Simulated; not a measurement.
# 1T-PbI2 bilayer (AA) in a perpendicular field, part 4 of 4

What dipole does a perpendicular field induce in the 1T-PbI2 bilayer (AA), and does the gap follow? A positive field points along +c.

Plane-wave DFT, PBE-D3(BJ), built-in PAW (the session's first sound run).

So far. Step 14 (Same geometry, cutoff 420 eV, functional LDA (run 2)): The dipole is -0.114 e·Å. Step 15 (Response at this level): The induced dipole is that of a conductor 11.43 Å thick.

### 16. Same geometry, cutoff 420 eV, functional PBE

This step: plane-wave DFT, PBE, built-in PAW.

The geometry is kept and the functional is PBE; other changes against the main runs: SCF threshold 1.0e-10 → 1.0e-09 eV, k-mesh 12×12×1 → 6×6×1 and no dispersion term, which doesn't act on the electrons.

File input.yaml:

```yaml
crystal:
  lattice:
    - [4.5543712442, 0.0, 0.0]
    - [-2.2771856221, 3.9442011957, 0.0]
    - [0.0, 0.0, 28.8084662822]
  atoms:
    - { symbol: I, position: [0.6666666667, 0.3333333333, 0.312408162] }
    - { symbol: Pb, position: [0.0, 0.0, 0.3783826026] }
    - { symbol: I, position: [0.3333333333, 0.6666666667, 0.4441614418] }
    - { symbol: I, position: [0.6666666667, 0.3333333333, 0.5558385582] }
    - { symbol: Pb, position: [0.0, 0.0, 0.6216173974] }
    - { symbol: I, position: [0.3333333333, 0.6666666667, 0.687591838] }
kpoints:
  mp_grid: { grid: [6, 6, 1] }
hamiltonian:
  xc: pbe
scf:
  occupations: { method: fermi_dirac, width: 0.05 }
  convergence: { dr2_threshold: 1.0e-09 }
efield:
  axis: 3
  dipole_correction: true
  ramp_position: 0.97
  ramp_width: 0.06
  amplitude: 0.1
output:
  write_potential: true
  write_density: true
  volumetric_format: npy
```

On the command line:

```
$ dft run input.yaml --threads 4 --pin off --max-ram 12288MiB --backend cpu --events-out ev --progress --plain --runs-dir out
```

Numbers of over 12 decimals in the logs are rounded to 6 here.

The program printed:

```text
[...]
Crystal: 6 atoms, lattice volume = 517.497 Å³
Basis set: ecut = 420 eV, 10159 PW (Γ)
Bands: 58, of which v1, the nominal top of the filled ones, is band 48 counted from 1 (47 counted from 0)
Symmetry: 6 space group operations
k-points: 7 of 36 (time reversal used)
[...]
k-point 0: bands = [... 44 lower, -1.4303, -1.3393, -1.3393, -0.8180, 1.6217, 1.8188, 2.5333, 2.5333, ... 6 higher]
  k-point 1: bands = [... 44 lower, -1.4945, -1.3198, -0.9738, -0.7924, 2.0827, 2.3176, 2.6272, 2.7497, ... 6 higher]
  k-point 2: bands = [... 44 lower, -1.6195, -1.3996, -1.3318, -1.0590, 2.2115, 2.5138, 2.9989, 3.1357, ... 6 higher]
  k-point 6: bands = [... 44 lower, -1.6093, -1.5918, -1.2600, -0.9086, 2.7646, 2.7758, 3.2517, 3.2638, ... 6 higher]
[key lines of the parts left out:]
SCF converged after 12 iterations
Free energy (F): -53868.421683 eV
Fermi energy:    0.468659 eV
Dipole field:    D = 0.039489 V/Å  (p = 0.112933 e·Å, saw-weighted, corrected)
```

It took 4.3 s on 4 threads of Intel Xeon 6975P-C (Granite Rapids), shared host; peak memory 1 GiB.

The dipole is 0.113 e·Å.

### 17. Same geometry, cutoff 420 eV, functional PBE (run 2)

The same run in the opposite field.

Changes to input.yaml since step 16:

```diff
@@ -24,3 +24,3 @@
   ramp_width: 0.06
-  amplitude: 0.1
+  amplitude: -0.1
 output:
```

The program printed:

```text
[...]
Crystal: 6 atoms, lattice volume = 517.497 Å³
Basis set: ecut = 420 eV, 10159 PW (Γ)
Bands: 58, of which v1, the nominal top of the filled ones, is band 48 counted from 1 (47 counted from 0)
Symmetry: 6 space group operations
k-points: 7 of 36 (time reversal used)
[...]
k-point 0: bands = [... 44 lower, -1.4303, -1.3393, -1.3393, -0.8180, 1.6217, 1.8188, 2.5333, 2.5333, ... 6 higher]
  k-point 1: bands = [... 44 lower, -1.4945, -1.3198, -0.9738, -0.7924, 2.0827, 2.3176, 2.6272, 2.7497, ... 6 higher]
  k-point 2: bands = [... 44 lower, -1.6195, -1.3996, -1.3318, -1.0590, 2.2115, 2.5138, 2.9989, 3.1357, ... 6 higher]
  k-point 6: bands = [... 44 lower, -1.6093, -1.5918, -1.2600, -0.9086, 2.7646, 2.7758, 3.2517, 3.2638, ... 6 higher]
[key lines of the parts left out:]
SCF converged after 12 iterations
Free energy (F): -53868.421683 eV
Fermi energy:    0.468658 eV
Dipole field:    D = -0.039488 V/Å  (p = -0.112931 e·Å, saw-weighted, corrected)
```

Run time: 4.1 s. Hardware: 4 threads; peak memory 1 GiB; 15 s of CPU time.

The dipole is -0.113 e·Å.

### 18. Response at this level

This step: plane-wave DFT, PBE, built-in PAW; response to a field along the normal, atoms held.

The induced dipole is that of a conductor 11.38 Å thick.

### 19. Same geometry, cutoff 500 eV, functional r2SCAN

This step: plane-wave DFT, r2SCAN, built-in PAW.

The geometry is kept and the functional is r2SCAN; other changes against the main runs: SCF threshold 1.0e-10 → 1.0e-09 eV, cutoff 420 → 500, k-mesh 12×12×1 → 6×6×1 and no dispersion term, which doesn't act on the electrons.

Changes to input.yaml since step 17:

```diff
@@ -15,3 +15,3 @@
 hamiltonian:
-  xc: pbe
+  xc: r2scan
 scf:
@@ -24,3 +24,3 @@
   ramp_width: 0.06
-  amplitude: -0.1
+  amplitude: 0.1
 output:
```

The program printed:

```text
[...]
Crystal: 6 atoms, lattice volume = 517.497 Å³
Basis set: ecut = 500 eV, 13167 PW (Γ), exchange–correlation on 144×144×864 points (64 copies of the dense FFT grid, shifted against one another)
Bands: 58, of which v1, the nominal top of the filled ones, is band 48 counted from 1 (47 counted from 0)
Symmetry: 6 space group operations
k-points: 7 of 36 (time reversal used)
[...]
k-point 0: bands = [... 44 lower, -1.6945, -1.6694, -1.6694, -1.0744, 1.7585, 1.9495, 2.5801, 2.5801, ... 6 higher]
  k-point 1: bands = [... 44 lower, -1.8216, -1.6506, -1.2486, -1.0579, 2.1996, 2.4326, 2.7288, 2.8026, ... 6 higher]
  k-point 2: bands = [... 44 lower, -1.9593, -1.7319, -1.6209, -1.3276, 2.3342, 2.6270, 3.0636, 3.2365, ... 6 higher]
  k-point 6: bands = [... 44 lower, -1.9426, -1.9254, -1.5371, -1.1778, 2.8749, 2.8866, 3.3654, 3.3773, ... 6 higher]
[key lines of the parts left out:]
SCF converged after 11 iterations
Free energy (F): -53958.334854 eV
Fermi energy:    0.403934 eV
Dipole field:    D = 0.038891 V/Å  (p = 0.111222 e·Å, saw-weighted, corrected)
```

Wall time 8.8 s (4 threads); peak memory 2 GiB; 33 s of CPU time.

The dipole is 0.111 e·Å.

### 20. Same geometry, cutoff 500 eV, functional r2SCAN (run 2)

The same run in the opposite field.

Changes to input.yaml since step 19:

```diff
@@ -24,3 +24,3 @@
   ramp_width: 0.06
-  amplitude: 0.1
+  amplitude: -0.1
 output:
```

The program printed:

```text
[...]
Crystal: 6 atoms, lattice volume = 517.497 Å³
Basis set: ecut = 500 eV, 13167 PW (Γ), exchange–correlation on 144×144×864 points (64 copies of the dense FFT grid, shifted against one another)
Bands: 58, of which v1, the nominal top of the filled ones, is band 48 counted from 1 (47 counted from 0)
Symmetry: 6 space group operations
k-points: 7 of 36 (time reversal used)
[...]
k-point 0: bands = [... 44 lower, -1.6945, -1.6694, -1.6694, -1.0744, 1.7585, 1.9495, 2.5801, 2.5801, ... 6 higher]
  k-point 1: bands = [... 44 lower, -1.8216, -1.6506, -1.2486, -1.0579, 2.1996, 2.4326, 2.7288, 2.8026, ... 6 higher]
  k-point 2: bands = [... 44 lower, -1.9593, -1.7319, -1.6209, -1.3276, 2.3342, 2.6270, 3.0636, 3.2365, ... 6 higher]
  k-point 6: bands = [... 44 lower, -1.9426, -1.9254, -1.5371, -1.1778, 2.8749, 2.8866, 3.3654, 3.3773, ... 6 higher]
[key lines of the parts left out:]
SCF converged after 11 iterations
Free energy (F): -53958.334854 eV
Fermi energy:    0.403934 eV
Dipole field:    D = -0.038891 V/Å  (p = -0.111222 e·Å, saw-weighted, corrected)
```

Elapsed: 8.6 s, on 4 threads; peak memory 2 GiB.

The dipole is -0.111 e·Å.

### 21. Response at this level

This step: plane-wave DFT, r2SCAN, built-in PAW; response to a field along the normal, atoms held.

The induced dipole is that of a conductor 11.20 Å thick.

### 22. Same geometry, cutoff 420 eV, functional HSE06

This step: plane-wave DFT, HSE06, built-in PAW.

The geometry is kept and the functional is HSE06; other changes against the main runs: SCF threshold 1.0e-10 → 1.0e-09 eV, k-mesh 12×12×1 → 6×6×1 and no dispersion term, which doesn't act on the electrons.

Changes to input.yaml since step 20:

```diff
@@ -15,3 +15,3 @@
 hamiltonian:
-  xc: r2scan
+  xc: hse06
 scf:
@@ -24,3 +24,3 @@
   ramp_width: 0.06
-  amplitude: -0.1
+  amplitude: 0.1
 output:
```

The program printed:

```text
[...]
Crystal: 6 atoms, lattice volume = 517.497 Å³
Basis set: ecut = 420 eV, 10159 PW (Γ)
Bands: 58, of which v1, the nominal top of the filled ones, is band 48 counted from 1 (47 counted from 0)
Symmetry: 6 space group operations
k-points: 7 of 36 (time reversal used)
[...]
k-point 1: bands = [... 44 lower, -2.1698, -1.9994, -1.5266, -1.3269, 2.2754, 2.5196, 2.8371, 2.9564]
  k-point 2: bands = [... 44 lower, -2.3224, -2.0855, -1.9269, -1.6108, 2.4061, 2.7190, 3.2212, 3.3739]
  k-point 6: bands = [... 44 lower, -2.3028, -2.2838, -1.8308, -1.4566, 2.9807, 2.9936, 3.4993, 3.5129]
  guard bands above this table: 6 of the run's 58 bands. The solve was not asked for them (output.publish_guard_bands: true or output.eigenvalues: true publishes all)
[key lines of the parts left out:]
Free energy (F): -53894.495687 eV
Fermi energy:    0.291190 eV
Dipole field:    D = 0.038733 V/Å  (p = 0.110771 e·Å, saw-weighted, corrected)
```

Wall time 76 s (4 threads); peak memory 8.6 GiB.

The dipole is 0.111 e·Å.

### 23. Same geometry, cutoff 420 eV, functional HSE06 (run 2)

The same run in the opposite field.

Changes to input.yaml since step 22:

```diff
@@ -24,3 +24,3 @@
   ramp_width: 0.06
-  amplitude: 0.1
+  amplitude: -0.1
 output:
```

The program printed:

```text
[...]
Crystal: 6 atoms, lattice volume = 517.497 Å³
Basis set: ecut = 420 eV, 10159 PW (Γ)
Bands: 58, of which v1, the nominal top of the filled ones, is band 48 counted from 1 (47 counted from 0)
Symmetry: 6 space group operations
k-points: 7 of 36 (time reversal used)
[...]
--- Band table (eV; the first three rows and the last of 7) ---
  k-point 0: bands = [... 44 lower, -2.0226, -2.0226, -1.9911, -1.3427, 1.8037, 2.0050, 2.7260, 2.7260]
  k-point 1: bands = [... 44 lower, -2.1698, -1.9994, -1.5266, -1.3269, 2.2754, 2.5196, 2.8371, 2.9564]
  k-point 2: bands = [... 44 lower, -2.3224, -2.0855, -1.9269, -1.6108, 2.4061, 2.7190, 3.2212, 3.3739]
  k-point 6: bands = [... 44 lower, -2.3028, -2.2837, -1.8308, -1.4566, 2.9807, 2.9936, 3.4993, 3.5129]
[...]
[key lines of the parts left out:]
Free energy (F): -53894.495687 eV
Fermi energy:    0.291190 eV
Dipole field:    D = -0.038733 V/Å  (p = -0.110772 e·Å, saw-weighted, corrected)
```

It took 76 s on 4 threads; peak memory 8.6 GiB.

The dipole is -0.111 e·Å.

### 24. Comparing the runs

Times are for 4 threads of Intel Xeon 6975P-C (Granite Rapids), shared host. The runs compared:

| no. | functional | field | dipole along the normal (e·Å) | time | memory (GiB) |
| --- | --- | --- | --- | --- | --- |
| 1 | lda | 0.1 V/Å | 0.1135 | 4 s | 1.0 |
| 2 | lda | -0.1 V/Å | -0.1135 | 4 s | 1.0 |
| 3 | pbe | 0.1 V/Å | 0.1129 | 4.3 s | 1.0 |
| 4 | pbe | -0.1 V/Å | -0.1129 | 4.1 s | 1.0 |
| 5 | r2scan | 0.1 V/Å | 0.1112 | 8.8 s | 2.0 |
| 6 | r2scan | -0.1 V/Å | -0.1112 | 8.6 s | 2.0 |
| 7 | hse06 | 0.1 V/Å | 0.1108 | 76 s | 8.6 |
| 8 | hse06 | -0.1 V/Å | -0.1108 | 76 s | 8.6 |

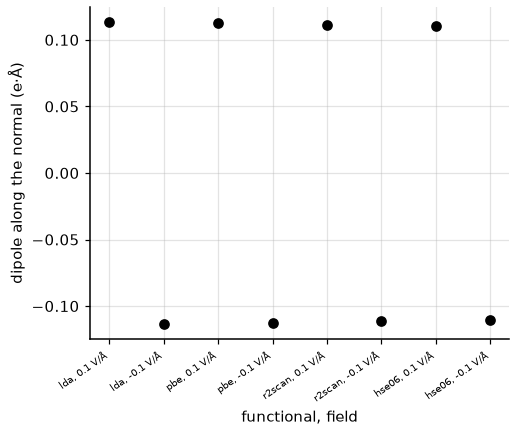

The series as plots.

### 25. Response at this level

This step: plane-wave DFT, HSE06, built-in PAW; response to a field along the normal, atoms held.

The induced dipole is that of a conductor 11.16 Å thick.

### 26. The same run with other settings

This step: plane-wave DFT, PBE-D3(BJ), built-in PAW.

A run with a changed input: it repeats the earlier run at 0.03 V/Å with efield.amplitude from 0.03 to -0.05 and efield.dipole_correction from true to false.

input.yaml, the sections that differ from step 23:

```yaml
kpoints:
  mp_grid: { grid: [12, 12, 1] }
  band_path:
    path: [[0, 0, 0], [0.5, 0, 0], [0.33333333, 0.33333333, 0], [0, 0, 0]]
    npoints: 16
hamiltonian:
  xc: pbe
  dispersion: d3bj
scf:
  occupations: { method: fermi_dirac, width: 0.05 }
  convergence: { dr2_threshold: 1.0e-10 }
efield:
  axis: 3
  dipole_correction: false
  ramp_position: 0.97
  ramp_width: 0.06
  amplitude: -0.05
# crystal, output: as in step 23
```

The program printed:

```text
[...]
Crystal: 6 atoms, lattice volume = 517.497 Å³
Basis set: ecut = 420 eV, 10159 PW (Γ)
Bands: 58, of which v1, the nominal top of the filled ones, is band 48 counted from 1 (47 counted from 0)
Symmetry: 6 space group operations
k-points: 19 of 144 (time reversal used)
[...]
SCF iter   1: F=—  HF=-53869.974118 eV  |F-HF|=—  |Δ(HF+E_count)|=         —  Δρ=9.89e-4  dr2=5.00e-2  ethr=1.77e-3  p=0.000 e·Å  V_vac-E_F(+/−)=4.41/5.74 eV  ⟨swp⟩=13.2  Hψ=5866  notcnv=0
[...]
SCF iter  12: F=-53869.969608 eV  HF=-53869.969608 eV  |F-HF|=3.64e-11  |Δ(HF+E_count)|=  1.75e-10  Δρ=3.78e-8  dr2=3.32e-11  ethr=1.00e-12  p=-0.093 e·Å  V_vac-E_F(+/−)=4.31/5.56 eV  ⟨swp⟩=3.0  Hψ=2241  notcnv=0
SCF 1 converged in 12 iterations: F = -53869.969608 eV  dr2 = 3.32e-11
[...]
SCF converged after 12 iterations
Free energy (F): -53869.969608 eV
[...]
Internal energy: -53869.969608 eV  (E = F + TS)
E sigma→0 (E₀):  -53869.969608 eV
Fermi energy:    0.502316 eV
Dipole field:    D = -0.032617 V/Å  (p = -0.093280 e·Å, saw-weighted)
Work function:   not extracted (applied field tilts the vacuum); planar V_es + V_field profile in the machine report
[...]
--- Band table (eV; the first three rows and the last of 19) ---
  k-point 0: bands = [... 44 lower, -1.4324, -1.3498, -1.3498, -0.8196, 1.6295, 1.8112, 2.5427, 2.5427, ... 6 higher]
  k-point 1: bands = [... 44 lower, -1.4752, -1.3309, -1.0949, -0.7897, 1.8449, 1.9974, 2.5172, 2.6064, ... 6 higher]
  k-point 2: bands = [... 44 lower, -1.4943, -1.3284, -0.9672, -0.7999, 2.0891, 2.3120, 2.6327, 2.7584, ... 6 higher]
  k-point 18: bands = [... 44 lower, -1.6111, -1.5966, -1.2561, -0.9130, 2.7687, 2.7780, 3.2497, 3.2599, ... 6 higher]
```

It took 17 s on 4 threads; peak memory 1.4 GiB.

| quantity | this run | earlier run | difference |
| --- | --- | --- | --- |
| dipole along the normal (e·Å) | -0.09328 | 0.03387 | -0.13 |
| gap along the path (eV) | 2.418 | 2.443 | -0.025 |
| smallest direct gap along the path (eV) | 2.449 | 2.469 | -0.020 |
| gap on the k-mesh (eV) | 2.419 | 2.442 | -0.023 |

The applied field differs, and the slope found earlier predicts a dipole of -0.0565 e·Å; this run gives -0.0933 e·Å, 0.037 e·Å less.

With the dipole correction off, the periodic images add a field of their own to the typed one.

Besides the dipole, what moves beyond 0.01 in its unit (for the dipole 0.5 % and 5e-5 e·Å): gap along the path (-0.0249 eV), gap on the k-mesh (-0.023 eV) and smallest direct gap along the path (-0.0195 eV).

These numbers are not those of the isolated slab.

### 27. The same run with other settings

Another changed input: it repeats the earlier run at 0.03 V/Å with efield.dipole_correction from true to false.

Changes to input.yaml since step 26:

```diff
@@ -28,3 +28,3 @@
   ramp_width: 0.06
-  amplitude: -0.05
+  amplitude: 0.03
 output:
```

The program printed:

```text
[...]
Crystal: 6 atoms, lattice volume = 517.497 Å³
Basis set: ecut = 420 eV, 10159 PW (Γ)
Bands: 58, of which v1, the nominal top of the filled ones, is band 48 counted from 1 (47 counted from 0)
Symmetry: 6 space group operations
k-points: 19 of 144 (time reversal used)
[...]
SCF iter   1: F=—  HF=-53869.967819 eV  |F-HF|=—  |Δ(HF+E_count)|=         —  Δρ=7.50e-4  dr2=2.32e-2  ethr=1.77e-3  p=0.000 e·Å  V_vac-E_F(+/−)=5.48/4.68 eV  ⟨swp⟩=13.1  Hψ=5862  notcnv=0
[...]
SCF iter  11: F=-53869.968116 eV  HF=-53869.968116 eV  |F-HF|=4.37e-11  |Δ(HF+E_count)|=  7.79e-10  Δρ=7.44e-8  dr2=5.12e-11  ethr=1.00e-12  p=0.056 e·Å  V_vac-E_F(+/−)=5.32/4.57 eV  ⟨swp⟩=14.1  Hψ=3954  notcnv=0
SCF 1 converged in 11 iterations: F = -53869.968116 eV  dr2 = 5.12e-11
[...]
SCF converged after 11 iterations
Free energy (F): -53869.968116 eV
[...]
Internal energy: -53869.968116 eV  (E = F + TS)
E sigma→0 (E₀):  -53869.968116 eV
Fermi energy:    0.503504 eV
Dipole field:    D = 0.019568 V/Å  (p = 0.055962 e·Å, saw-weighted)
Work function:   not extracted (applied field tilts the vacuum); planar V_es + V_field profile in the machine report
[...]
--- Band table (eV; the first three rows and the last of 19) ---
  k-point 0: bands = [... 44 lower, -1.4351, -1.3667, -1.3667, -0.8216, 1.6415, 1.7996, 2.5579, 2.5579, ... 6 higher]
  k-point 1: bands = [... 44 lower, -1.4615, -1.3464, -1.0925, -0.7942, 1.8593, 1.9835, 2.5330, 2.6213, ... 6 higher]
  k-point 2: bands = [... 44 lower, -1.4818, -1.3416, -0.9566, -0.8111, 2.0986, 2.3036, 2.6409, 2.7723, ... 6 higher]
  k-point 18: bands = [... 44 lower, -1.6124, -1.6037, -1.2501, -0.9188, 2.7750, 2.7807, 3.2476, 3.2538, ... 6 higher]
```

Wall time 16 s (4 threads); peak memory 1.4 GiB; 63 s of CPU time.

| quantity | this run | earlier run | difference |
| --- | --- | --- | --- |
| dipole along the normal (e·Å) | 0.05596 | 0.03387 | 0.022 |
| gap along the path (eV) | 2.436 | 2.443 | -0.0067 |
| smallest direct gap along the path (eV) | 2.463 | 2.469 | -0.0055 |
| gap on the k-mesh (eV) | 2.436 | 2.442 | -0.0064 |

With the dipole correction off, the periodic images add a field of their own to the typed one.

What moves beyond 0.01 in its unit (for the dipole 0.5 % and 5e-5 e·Å): dipole along the normal (+0.0221 e·Å).

These numbers are not those of the isolated slab.

### 28. Outcome

| Property | Result |
| --- | --- |
| gap without field | 2.45 eV |
| ionisation energy, upper face | 6.26 eV |
| electron affinity, upper face | 3.81 eV |
| equivalent conductor thickness, atoms held | 11.4 Å |
| equivalent conductor thickness, atoms relaxed | 11.8 Å |
| equivalent conductor thickness, LDA | 11.4 Å |
| equivalent conductor thickness, PBE | 11.4 Å |
| equivalent conductor thickness, r2SCAN | 11.2 Å |
| equivalent conductor thickness, HSE06 | 11.2 Å |

The induced dipole equals that of a perfect conductor 11.37 Å thick, while the outer atoms lie 10.81 Å apart; an out-of-plane ε follows only once a thickness t is chosen, by 1 − 1/ε = 11.37 Å / t. The gap goes from 2.45 eV to 2.24 eV at -0.25 V/Å. Letting the atoms follow the field adds 0.47 Å to the equivalent conductor thickness: the ionic part of the response. Across the functionals the thickness runs from 11.16 to 11.43 Å; those runs use a coarser k-mesh, so they are to be compared with each other. With the field reversed the gap is 2.24 eV at 0.25 V/Å. Semilocal functionals give gaps that are too small, and excitons are not included. Atoms moved by up to 2.0 Å in the relaxation, so the end structure is to be read from its coordinates and not from the name. Spin-orbit coupling is left out, which matters for the bands of elements this heavy.

[Logs are printed without paths, hosts, clocks, repeated set-up lines and the standing remarks that a program may print on its own settings, such as how far it seeks lower states.]

[Hosts, paths, dates, database ids (printed as entryN), source tags and the programs' standing remarks are cut or masked in the printed files.]

[Maps of the electrostatic potential energy from the program leave out the sawtooth potential of an applied field or a dipole correction, so their vacuum need not be flat; planar profiles and work functions include it.]
